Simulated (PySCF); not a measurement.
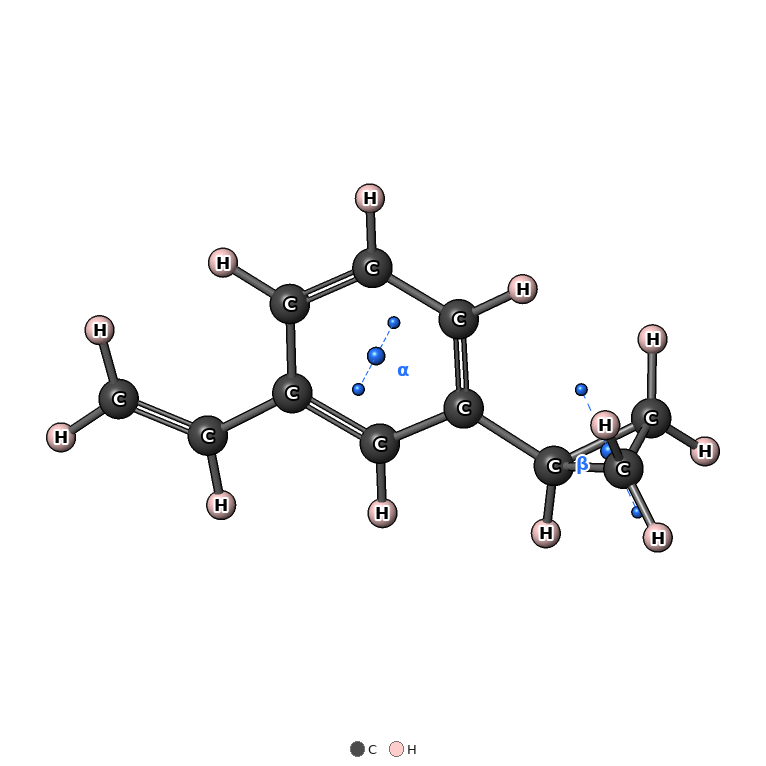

The small points mark where nucleus-independent chemical shifts (NICS) were computed: at the centre of each lettered ring and 1 Å above and below it. Computed geometry: PBE0-D3(BJ)/def2-SVP optimisation. No frequency run is at hand to confirm it as a minimum. Level of theory: GIAO PBE0/pcSseg-1 NMR shielding, non-relativistic, IEF-PCM acetone (PySCF 2.14.0).

Give NICS(0), NICS(1) and the out-of-plane component NICS(1)zz for each ring (means of the two sides).

```csv
ring,members,NICS(0),NICS(1),NICS(1)zz
α,C6,−7.4,−10.5,−24.9
β,C3,−42.8,−7.6,−23.8
```

Values in ppm.

What do the values say about the ring currents?

Ring α: diatropic, as in an aromatic ring. NICS is one index among several.

Run time: the PBE0/pcSseg-1 NMR shielding run behind this (23 atoms in its input) took 1.8 min of wall time on one thread (processor not recorded).
